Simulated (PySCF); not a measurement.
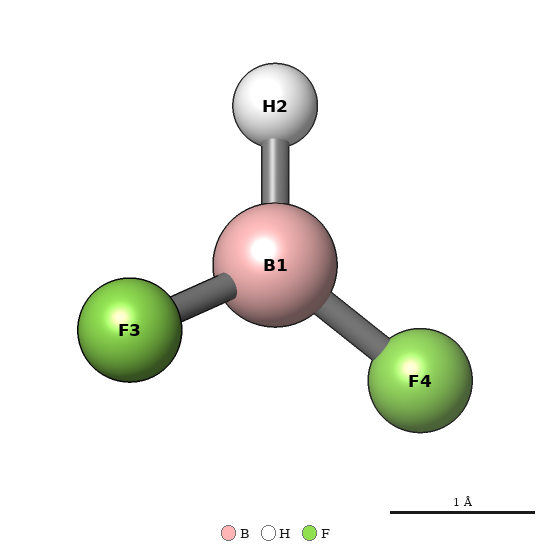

The atoms are numbered. Computed geometry: PBE0-D4/def2-TZVP optimisation. No frequency run is at hand to confirm it as a minimum.

Which atoms are bonded, and how long are the bonds?

```json
{"bond": "B1–H2", "length (Å)": "1.191"}
{"bond": "B1–F3", "length (Å)": "1.313"}
{"bond": "B1–F4", "length (Å)": "1.313"}
```

Cost: the PBE0-D4/def2-TZVP relaxation behind this (4 atoms in its input) took 23 s of wall time on 4 threads of Arm Neoverse V2. The host was shared with other jobs.
